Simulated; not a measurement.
# BaMgNCl: complex band structure, part 3 of 3

A new crystal, BaMgNCl: structure, gap and complex bands. It is built by putting Mg for part of the Ba in the Ba2NCl structure of space group R-3m, with the volume rescaled by atomic radii. The parent structure comes from the Materials Project.

r2SCAN DFT, plane waves, PAW files (the session's first sound run).

So far, gap on the k-mesh (eV): step 3 (band edges) 2.37.

The structure was built from a prototype and need not be the compound's stable phase.

**6. Complex bands, plane (101)**

Level of this step: r2SCAN DFT, plane waves, PAW files; complex bands by layer matching along the plane's normal.

The same for the (101) plane, at (0, 0), (-0.5, 0) and (0, -0.5), to see how the decay depends on direction.

Input file input.yaml:

```yaml
crystal:
  lattice:
    - [7.223527175, 0.0, 0.0]
    - [0.920976158, 3.529475249, 0.0]
    - [0.920976158, 1.644578532, 3.122908417]
  atoms:
    - { symbol: Mg, position: [0.6845993544, 0.7718002152, 0.7718002152] }
    - { symbol: Ba, position: [0.3203146825, 0.2265617725, 0.2265617725] }
    - { symbol: "N", position: [0.5447269124, 0.4850910292, 0.4850910292] }
    - { symbol: Cl, position: [0.9503590507, 0.0165469831, 0.0165469831] }
kpoints:
  mp_grid: { grid: [8, 8, 8] }
scf:
  occupations: { method: fixed }
hamiltonian:
  xc: r2scan
output:
  eigenvalues: true
  transmission:
    leads: [[0, 0]]
    kpoints: [[0.0, 0.0], [-0.5, 0.0], [0.0, -0.5]]
    e_range: [-1.0, 3.35]
    de: 0.09
```

Run with:

```bash
> dft run input.yaml --threads 2 --pin off --max-ram 4096MiB --backend cpu --events-out ev --progress --plain --runs-dir out
```

Numbers of over 12 decimals in the logs are rounded to 6 here.

The program printed:

```text
[...]
Crystal: 4 atoms, lattice volume = 79.619 Å³
Basis set: ecut = 500 eV, 2035 PW (Γ), exchange–correlation on 216×108×108 points (64 copies of the dense FFT grid, shifted against one another)
Bands: 20, of which v1, the nominal top of the filled ones, is band 16 counted from 1 (15 counted from 0)
Symmetry: 6 space group operations
[...]
k-points: 65 of 512 (time reversal used)
[...]
SCF iter   1: F=—  HF=-9364.341231 eV  |F-HF|=—  |Δ(HF+E_count)|=         —  Δρ=7.97e-3  dr2=9.80e-2  dr2_τ=6.96e-2  ethr=1.77e-3  ⟨swp⟩=4.8  Hψ=6209  notcnv=0  defer=122
[...]
SCF iter   7: F=-9364.465335 eV  HF=-9364.465335 eV  |F-HF|=2.75e-8  |Δ(HF+E_count)|=   1.37e-7  Δρ=8.46e-6  dr2=9.10e-8  dr2_τ=3.85e-9  ethr=3.13e-10  ⟨swp⟩=5.4  Hψ=6692  notcnv=0
SCF 1 converged in 7 iterations: F = -9364.465335 eV  dr2 = 9.10e-8
[...]
transmission: 5 of 15 steps passed
transmission: 10 of 15 steps passed
transmission: 15 of 15 steps passed
SCF converged after 7 iterations
Free energy (F): -9364.465335 eV
[...]
Internal energy: -9364.465335 eV  (E = F + TS)
E sigma→0 (E₀):  -9364.465335 eV
Fermi energy:    7.712170 eV
[...]
--- Band table (eV; the first three rows and the last of 65) ---
  k-point 0: bands = [... 12 lower, 4.9515, 7.0077, 7.5525, 7.5525, 10.4018, 12.2295, 12.9677, 12.9677]
  k-point 1: bands = [... 12 lower, 4.8699, 6.8189, 7.4899, 7.5630, 10.9616, 11.9670, 12.7639, 13.2322]
  k-point 2: bands = [... 12 lower, 4.6787, 6.4511, 7.4764, 7.5548, 10.9516, 12.0550, 13.2912, 14.0543]
  k-point 64: bands = [... 12 lower, 4.9676, 6.5926, 7.5189, 7.5189, 11.0008, 12.5425, 13.0931, 13.0931]
--- Transmission ---
  basis      : 267 plane waves across, 5 finite elements along
  points     : 3, as listed
[...]
crystal 0  : Mg1Cl1Ba1N1, at the sites [0, 0], period 3.1229 Å: whole cells are its period
[...]
channels       : 0.000000e0 a spin
[...]
slowest decay  : 0.2530 /Å at (0.0000, 0.0000)
```

Wall time 70 s (2 threads of Arm Neoverse V1, shared host); peak memory 0.91 GiB; 2.3 min of CPU time.

This step gave:

| Item | Value |
| --- | --- |
| decay constant at the filling level, zone centre | 0.2530 Å⁻¹ |
| decay constant at the filling level, slowest listed point | 0.253 Å⁻¹ |

K parallel (0, 0); values up to 1.5 1/Å, a degenerate pair printed once or twice; energies at which all values exceed this have no row. The Im kz of the slowest decaying states by energy, zero at the highest filled level on the SCF mesh:

| energy (eV) | decay 1 (Å⁻¹) | decay 2 (Å⁻¹) | decay 3 (Å⁻¹) | decay 4 (Å⁻¹) |
| --- | --- | --- | --- | --- |
| -1.000 | 0.360 | 0.408 | 0.668 | 0.835 |
| -0.460 | 0.201 | 0.276 | 0.464 | 0.558 |
| -0.010 | 0.162 | 0.266 | 0.354 | 0.426 |
| 0.530 | 0.242 | 0.362 | 0.495 | 0.535 |
| 0.980 | 0.254 | 0.391 | 0.496 | 0.651 |
| 1.520 | 0.242 | 0.404 | 0.489 | 0.616 |
| 1.970 | 0.208 | 0.405 | 0.477 | 0.571 |
| 2.510 | 0.116 | 0.270 | 0.398 | 0.454 |
| 2.960 | 0.388 | 0.427 | 0.643 | 0.683 |

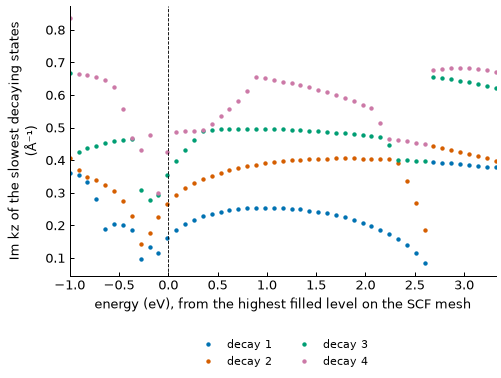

Im kz of the slowest decaying states against energy.

K parallel (-0.5, 0); values up to 1.5 1/Å, a degenerate pair printed once or twice; energies at which all values exceed this have no row. Table of Im kz of the slowest decaying states by energy, zero at the highest filled level on the SCF mesh:

| energy (eV) | decay 1 (Å⁻¹) | decay 2 (Å⁻¹) | decay 3 (Å⁻¹) | decay 4 (Å⁻¹) |
| --- | --- | --- | --- | --- |
| -1.000 | 0.258 | 0.420 | 0.637 | 0.712 |
| -0.460 | 0.130 | 0.375 | 0.434 | 0.488 |
| -0.010 | 0.148 | 0.207 | 0.409 | 0.438 |
| 0.530 | 0.281 | 0.339 | 0.430 | 0.570 |
| 0.980 | 0.323 | 0.399 | 0.525 | 0.612 |
| 1.520 | 0.344 | 0.396 | 0.432 | 0.629 |
| 1.970 | 0.311 | 0.348 | 0.381 | 0.629 |
| 2.510 | 0.306 | 0.339 | 0.383 | 0.616 |
| 2.960 | 0.215 | 0.323 | 0.367 | 0.597 |

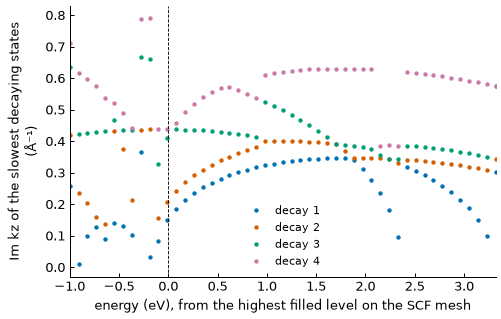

Im kz of the slowest decaying states against energy.

K parallel (0, -0.5); values up to 1.5 1/Å, a degenerate pair printed once or twice; energies at which all values exceed this have no row. Im kz of the slowest decaying states against energy, zero at the highest filled level on the SCF mesh:

| energy (eV) | decay 1 (Å⁻¹) | decay 2 (Å⁻¹) | decay 3 (Å⁻¹) | decay 4 (Å⁻¹) |
| --- | --- | --- | --- | --- |
| -1.0000 | 0.234 | 0.273 | 0.446 | 0.471 |
| -0.7300 | 0.175 | 0.223 | 0.410 | 0.464 |
| -0.4600 | 0.0956 | 0.328 | 0.361 | 0.479 |
| -0.2800 | 0.183 | 0.324 | 0.358 | 0.481 |
| -0.0100 | 0.137 | 0.225 | 0.417 | 0.449 |
| 0.2600 | 0.273 | 0.304 | 0.431 | 0.485 |
| 0.5300 | 0.330 | 0.351 | 0.431 | 0.486 |
| 0.7100 | 0.357 | 0.373 | 0.426 | 0.487 |
| 0.9800 | 0.391 | 0.398 | 0.410 | 0.486 |
| 1.2500 | 0.386 | 0.416 | 0.421 | 0.483 |
| 1.5200 | 0.351 | 0.428 | 0.445 | 0.478 |
| 1.7900 | 0.300 | 0.435 | 0.458 | 0.460 |
| 1.9700 | 0.253 | 0.406 | 0.439 | 0.465 |
| 2.2400 | 0.145 | 0.321 | 0.441 | 0.455 |
| 2.5100 | 0.200 | 0.439 | 0.442 | 0.469 |
| 2.7800 | 0.427 | 0.435 | 0.468 | 0.547 |
| 2.9600 | 0.416 | 0.430 | 0.466 | 0.539 |
| 3.2300 | 0.398 | 0.420 | 0.461 | 0.524 |

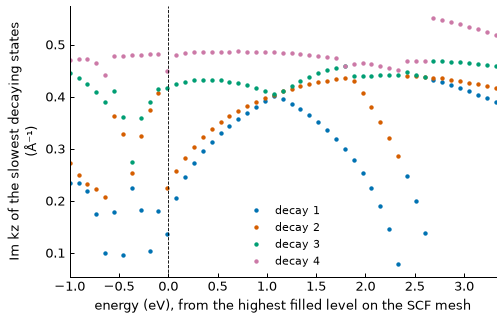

Im kz of the slowest decaying states, plotted against energy.

At the listed wavevectors the last open channel is at -0.10 eV and the next at +2.42 eV on the grid. At +1.16 eV, the grid energy nearest the filling level (the middle of the gap on the SCF mesh), the slowest state at the listed wavevectors decays with κ = 0.253 Å⁻¹, its amplitude falling by e over 4.0 Å; the first such run, plane (001), gave 0.3 Å⁻¹.

**7. A repeat with changed settings**

This step: r2SCAN DFT, plane waves, PAW files; complex bands by layer matching along the plane's normal; changed: hamiltonian.pseudopotentials = {"kind": "paw_fr"}, magnetization = {"noncollinear": true, "spin_orbit": true}, scf.mixing.algorithm = "msr1", scf.mixing.beta = 0.5.

This run repeats an earlier one, its twin (the complex run, plane (001)), with five settings changed (scf.mixing.algorithm, scf.mixing.beta, hamiltonian.pseudopotentials.kind, magnetization.noncollinear, magnetization.spin_orbit; files written aside). It is meant to test how the run responds to these settings. Where the input is shown as a difference, that is against the step before, not the twin.

Input file input.yaml:

```yaml
crystal:
  lattice:
    - [3.64765577, 0.0, 0.0]
    - [1.823827885, 3.158962561, 0.0]
    - [1.823827885, -1.05298752, 6.909718806]
  atoms:
    - { symbol: Mg, position: [0.4563995696, 0.7718002152, 0.3154006456] }
    - { symbol: Ba, position: [0.546876455, 0.2265617725, 0.6796853175] }
    - { symbol: "N", position: [0.0298179416, 0.4850910292, 0.4552730876] }
    - { symbol: Cl, position: [0.9669060338, 0.0165469831, 0.0496409493] }
kpoints:
  mp_grid: { grid: [8, 8, 8] }
scf:
  occupations: { method: fixed }
  mixing: { algorithm: msr1, beta: 0.5 }
hamiltonian:
  xc: r2scan
  pseudopotentials: { kind: paw_fr }
output:
  eigenvalues: true
  transmission:
    leads: [[0, 0]]
    kpoints: [[0.0, 0.0], [-0.5, -0.5], [-0.4375, -0.2188]]
    e_range: [-1.0, 3.35]
    de: 0.11
magnetization:
  noncollinear: true
  spin_orbit: true
```

The program printed:

```text
[...]
non-collinear run that drives no moment, with spin-orbit: no starting moment large enough to seed its density (crystal.atoms[].spin), no starting occupations that ask for one, no magnetisation constraint and no magnetic field, so the semilocal B_xc is pinned to zero
Crystal: 4 atoms, lattice volume = 79.619 Å³
Basis set: ecut = 500 eV, 2035 PW (Γ), exchange–correlation on 108×108×216 points (64 copies of the dense FFT grid, shifted against one another)
Bands: 40, of which v1, the nominal top of the filled ones, is band 32 counted from 1 (31 counted from 0)
Symmetry: 6 space group operations + 6 with time reversal
[...]
k-points: 65 of 512 (time reversal used)
Projection manifold: j_resolved (fully-relativistic pseudo-atomic orbitals)
[...]
SCF iter   1: F=—  HF=-9357.806921 eV  |F-HF|=—  |Δ(HF+E_count)|=         —  Δρ=1.34e-1  dr2=7.57e1  dr2_τ=2.98e-1  dr2_m=0.00e0 (ungated)  ethr=3.10e-3  |M|=0.00e0 ∫|m|=0.00e0 μB  |m|>n=0.0e0 m-floor=0.0e0 τ_xc=0.0e0  β_m=0.50  ⟨swp⟩=7.9  Hψ=12108  notcnv=0  defer=259
[...]
spin=Noncollinear: Resta preconditioning applied to the charge; magnetization (m_x, m_y, m_z) channels mix plain (no charge-response kernel on spin).
SCF iter   2: F=—  HF=-9350.731822 eV  |F-HF|=—  |Δ(HF+E_count)|=    7.08e0  Δρ=5.39e-2  dr2=2.40e0  dr2_τ=3.36e-1  dr2_m=0.00e0 (ungated)  ethr=3.10e-3  |M|=0.00e0 ∫|m|=0.00e0 μB  |m|>n=0.0e0 m-floor=0.0e0 τ_xc=0.0e0  β_m=0.48  ⟨swp⟩=6.7  Hψ=8120  notcnv=0  defer=267
[...]
SCF iter  10: F=-9350.593614 eV  HF=-9350.593614 eV  |F-HF|=4.89e-10  |Δ(HF+E_count)|=   7.27e-7  Δρ=5.64e-6  dr2=2.34e-8  dr2_τ=6.42e-10  dr2_m=0.00e0 (ungated)  ethr=3.13e-10  |M|=0.00e0 ∫|m|=0.00e0 μB  |m|>n=0.0e0 m-floor=0.0e0 τ_xc=0.0e0  ⟨swp⟩=13.9  Hψ=17240  notcnv=0
SCF 1 converged in 10 iterations: F = -9350.593614 eV  dr2 = 2.34e-8
[...]
transmission: 10 of 30 steps passed
transmission: 20 of 30 steps passed
transmission: 30 of 30 steps passed
SCF converged after 10 iterations
Magnetization: |M| = 0.0000 μB,  M = (+0.0000, +0.0000, +0.0000) μB
Absolute magnetization: 0.0000 μB (∫|m|)
  site 0: m = (+0.0000, +0.0000, +0.0000) μB, |m| = 0.0000 μB  (R = 0.96 Å)
  site 1: m = (+0.0000, +0.0000, +0.0000) μB, |m| = 0.0000 μB  (R = 1.08 Å)
  site 2: m = (+0.0000, +0.0000, +0.0000) μB, |m| = 0.0000 μB  (R = 0.96 Å)
  site 3: m = (+0.0000, +0.0000, +0.0000) μB, |m| = 0.0000 μB  (R = 1.15 Å)
Free energy (F): -9350.593614 eV
[...]
Internal energy: -9350.593614 eV  (E = F + TS)
E sigma→0 (E₀):  -9350.593614 eV
Fermi energy:    7.750547 eV
[...]
--- Band table (eV; the first three rows and the last of 65) ---
  k-point 0: bands = [... 28 lower, 7.5472, 7.5472, 7.5590, 7.5590, 10.4044, 10.4044, 12.2300, 12.2300, ... 4 higher]
  k-point 1: bands = [... 28 lower, 7.5424, 7.5424, 7.5539, 7.5540, 10.5088, 10.5088, 12.2143, 12.2143, ... 4 higher]
  k-point 2: bands = [... 28 lower, 7.5307, 7.5307, 7.5416, 7.5417, 10.7433, 10.7433, 12.2323, 12.2323, ... 4 higher]
  k-point 64: bands = [... 28 lower, 7.2646, 7.3442, 7.6382, 7.6963, 11.1792, 11.2022, 12.4914, 12.5250, ... 4 higher]
--- Transmission ---
  basis      : 121 plane waves across, 10 finite elements along
  points     : 3, as listed
[...]
channels       : 0.000000e0 of both spins
[...]
slowest decay  : 0.2988 /Å at (0.0000, 0.0000)
```

Wall time 2.2 min (2 threads); peak memory 1.1 GiB; 4.3 min of CPU time.

Numbers from this step:

* free energy: -9350.5936 eV
* Fermi energy: 7.751 eV
* gap on the k-mesh: 2.329 eV
* level to which the leads are filled: 1.164 eV from the Fermi level
* decay constant at the filling level, zone centre: 0.2988 Å⁻¹
* decay constant at the filling level, slowest listed point: 0.2988 Å⁻¹

Spin spinor, k parallel (0, 0); values up to 1.5 1/Å, a degenerate pair printed once or twice; energies at which all values exceed this have no row. The Im kz of the slowest decaying states by energy, zero at the highest filled level on the SCF mesh:

| energy (eV) | decay 1 (Å⁻¹) | decay 2 (Å⁻¹) | decay 3 (Å⁻¹) | decay 4 (Å⁻¹) |
| --- | --- | --- | --- | --- |
| -1.000 | 0.638 | 0.649 | 0.876 | 1.27 |
| -0.450 | 0.204 | 0.479 | 0.483 | 0.837 |
| -0.010 | 0.275 | 0.453 | 0.471 | 0.805 |
| 0.540 | 0.305 | 0.636 | 0.647 | 0.761 |
| 0.980 | 0.305 | 0.689 | 0.698 | 0.722 |
| 1.530 | 0.281 | 0.667 | 0.716 | 0.725 |
| 1.970 | 0.239 | 0.616 | 0.720 | 0.728 |
| 2.520 | 0.120 | 0.537 | 0.706 | 0.716 |
| 2.960 | 0.453 | 0.683 | 0.693 | 0.892 |

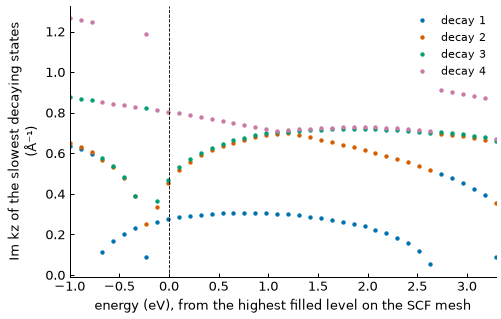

Im kz of the slowest decaying states, plotted against energy.

Spin spinor, k parallel (-0.5, -0.5); values up to 1.5 1/Å, a degenerate pair printed once or twice; energies at which all values exceed this have no row. Im kz of the slowest decaying states against energy, zero at the highest filled level on the SCF mesh:

| energy (eV) | decay 1 (Å⁻¹) | decay 2 (Å⁻¹) | decay 3 (Å⁻¹) | decay 4 (Å⁻¹) |
| --- | --- | --- | --- | --- |
| -1.0000 | 0.245 | 0.255 | 0.465 | 0.828 |
| -0.7800 | 0.218 | 0.234 | 0.411 | 0.806 |
| -0.4500 | 0.224 | 0.328 | 0.772 | - |
| -0.2300 | 0.0376 | 0.174 | 0.354 | 0.750 |
| -0.0100 | 0.194 | 0.353 | 0.371 | 0.727 |
| 0.2100 | 0.249 | 0.382 | 0.429 | 0.704 |
| 0.5400 | 0.297 | 0.389 | 0.494 | 0.669 |
| 0.7600 | 0.318 | 0.389 | 0.522 | 0.646 |
| 0.9800 | 0.332 | 0.383 | 0.544 | 0.622 |
| 1.2000 | 0.342 | 0.373 | 0.561 | 0.600 |
| 1.5300 | 0.344 | 0.350 | 0.567 | 0.579 |
| 1.7500 | 0.311 | 0.351 | 0.547 | 0.588 |
| 1.9700 | 0.262 | 0.348 | 0.529 | 0.595 |
| 2.3000 | 0.0844 | 0.337 | 0.503 | 0.601 |
| 2.5200 | 0.322 | 0.486 | 0.603 | - |
| 2.7400 | 0.165 | 0.293 | 0.470 | 0.604 |
| 2.9600 | 0.268 | 0.274 | 0.453 | 0.603 |
| 3.2900 | 0.290 | 0.294 | 0.427 | 0.599 |

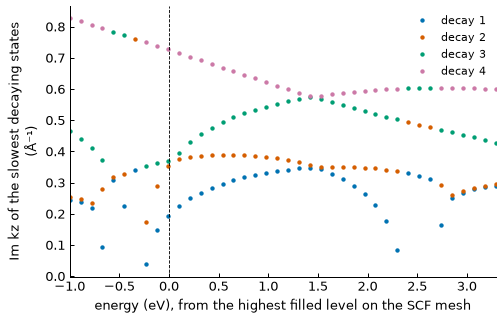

Im kz of the slowest decaying states, plotted against energy.

Spin spinor, k parallel (-0.4375, -0.2188); values up to 1.5 1/Å, a degenerate pair printed once or twice; energies at which all values exceed this have no row. The Im kz of the slowest decaying states by energy, zero at the highest filled level on the SCF mesh:

| energy (eV) | decay 1 (Å⁻¹) | decay 2 (Å⁻¹) | decay 3 (Å⁻¹) | decay 4 (Å⁻¹) |
| --- | --- | --- | --- | --- |
| -1.0000 | 0.209 | 0.221 | 0.396 | 0.397 |
| -0.7800 | 0.153 | 0.166 | 0.388 | 0.388 |
| -0.4500 | 0.283 | 0.498 | 0.498 | 1.10 |
| -0.2300 | 0.121 | 0.134 | 0.527 | 0.530 |
| -0.0100 | 0.148 | 0.207 | 0.233 | 0.549 |
| 0.2100 | 0.266 | 0.266 | 0.287 | 0.309 |
| 0.5400 | 0.328 | 0.349 | 0.370 | 0.406 |
| 0.7600 | 0.354 | 0.371 | 0.418 | 0.447 |
| 0.9800 | 0.373 | 0.388 | 0.452 | 0.478 |
| 1.2000 | 0.388 | 0.402 | 0.478 | 0.502 |
| 1.5300 | 0.402 | 0.416 | 0.507 | 0.528 |
| 1.7500 | 0.406 | 0.423 | 0.519 | 0.539 |
| 1.9700 | 0.408 | 0.427 | 0.526 | 0.542 |
| 2.3000 | 0.403 | 0.436 | 0.500 | 0.522 |
| 2.5200 | 0.391 | 0.442 | 0.443 | 0.491 |
| 2.7400 | 0.362 | 0.404 | 0.404 | 0.446 |
| 2.9600 | 0.285 | 0.348 | 0.349 | 0.411 |
| 3.2900 | 0.351 | 0.372 | 0.568 | 0.627 |

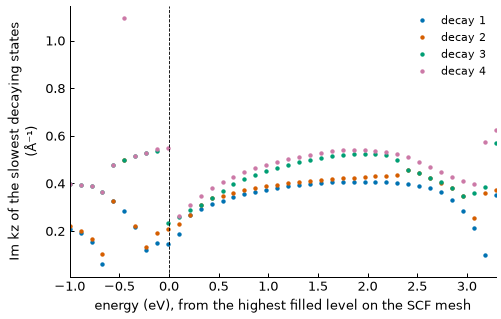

Im kz of the slowest decaying states against energy.

The least decay constant is 0.299 Å⁻¹ against 0.3 Å⁻¹ in the twin: no change within 1 %, at 6.1 times the CPU time.

**8. Outcome**

- band gap: 2.35 eV
- least decay constant at mid-gap, normal to (001): 0.3 Å⁻¹
- least decay constant at mid-gap, normal to (101): 0.253 Å⁻¹
- least decay constant on a mesh, normal to (001): 0.301 Å⁻¹

**Reading.** With r2SCAN, the slowest decay at the wavevectors tried is κ = 0.253 Å⁻¹, normal to (101). Through such a film the transmission near mid-gap falls as exp(−2κd), a factor of ten every 4.6 Å. The decay depends on direction: 1.2 times faster normal to (001). A free electron under a barrier of half the gap would need a mass of 0.21 mₑ to decay at this rate. The compound is made up by substitution; its stability against other phases and against distortions of the cell's symmetry was not tested. r2SCAN still narrows gaps, if less than LDA and GGA do, so real decay constants are likely larger.

[Logs are printed without paths, hosts, clocks, repeated set-up lines and the standing remarks that a program may print on its own settings, such as how far it seeks lower states.]

[Hosts, paths, dates, database ids (printed as entryN), source tags and the programs' standing remarks are cut or masked in the printed files.]

[New means built here by substitution; the compound itself may be known and measured.]
